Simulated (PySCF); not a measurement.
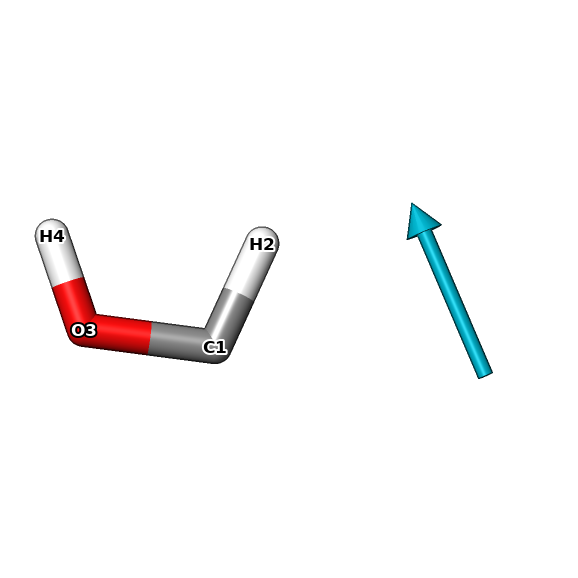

The arrow beside the molecule shows the direction of the dipole moment, from the negative to the positive end (its length means nothing). The geometry was computed by an optimisation with PBE0/def2-TZVP. Method: RKS-based PBE0, C def2-TZVP, H def2-TZVP, O def2-TZVP; non-relativistic; density fitting (PySCF 2.14.0).

How large is the dipole moment?

Answer. 3.49 D; it points from the side of C1 to the side of H4 (the outermost atoms at the two ends).

Cost: the PySCF run behind this (4 atoms in its input) took 18 s of wall time on 2 threads of Arm Neoverse V1. The host was shared, so the time is rough.
